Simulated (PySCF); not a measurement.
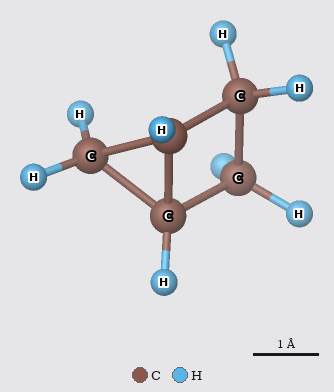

This is the input geometry for a relaxation of C5H8. The picture is a ball-and-stick view, seen at a tilt.

The start comes from GFN2-xTB. Its atoms were then displaced at random by about 0.01 Å.

All numbers below come from PySCF, PBE0-D3(BJ)/def2-TZVP geometry optimisation, gas phase.

```xyz
13

C    -0.9131   -0.6071   -0.5633
C    -0.9920    0.6546    0.3472
C     0.4944    0.8365    0.1531
C     1.2520   -0.3998    0.6095
C     0.5633   -0.3795   -0.7436
H    -1.2256   -1.5224   -0.1107
H    -1.4825   -0.4538   -1.4914
H    -1.5589    1.4785   -0.0737
H    -1.3082    0.4859    1.3954
H     1.0091    1.7884    0.0820
H     0.7806   -1.0057    1.4108
H     2.3039   -0.3645    0.6323
H     1.0827   -0.5280   -1.6577
```

> What does the optimiser find from here?

The energy falls by 0.104 eV in 9 geometry steps. H13 moves most after the best rigid fit: 0.046 Å. By element the largest moves are H 0.046 Å, C 0.030 Å. Some distances before and after: C4–H12 1.053 → 1.084 Å, C3–C4 1.520 → 1.492 Å, C1–H6 1.068 → 1.094 Å, C5–H13 1.062 → 1.082 Å. Among the angles between lasting bonds that change: C3–C4–H11 116.7° → 120.0°, C3–C4–H12 118.5° → 115.5°, C1–C2–H8 114.5° → 111.9°. Cost: 110 s on 2 threads of Intel(R) Xeon(R) Platinum 8488C, with other jobs on the host.

The structure at the end:

```xyz
13

C    -0.9376   -0.5917   -0.5632
C    -0.9905    0.6569    0.3592
C     0.5108    0.8350    0.1779
C     1.2247   -0.4019    0.6108
C     0.5626   -0.3881   -0.7265
H    -1.2418   -1.5464   -0.1254
H    -1.4946   -0.4385   -1.4877
H    -1.5746    1.4642   -0.0829
H    -1.3293    0.5018    1.3874
H     1.0281    1.7799    0.0714
H     0.8162   -1.0123    1.4126
H     2.3066   -0.3445    0.5963
H     1.1251   -0.5314   -1.6401
```
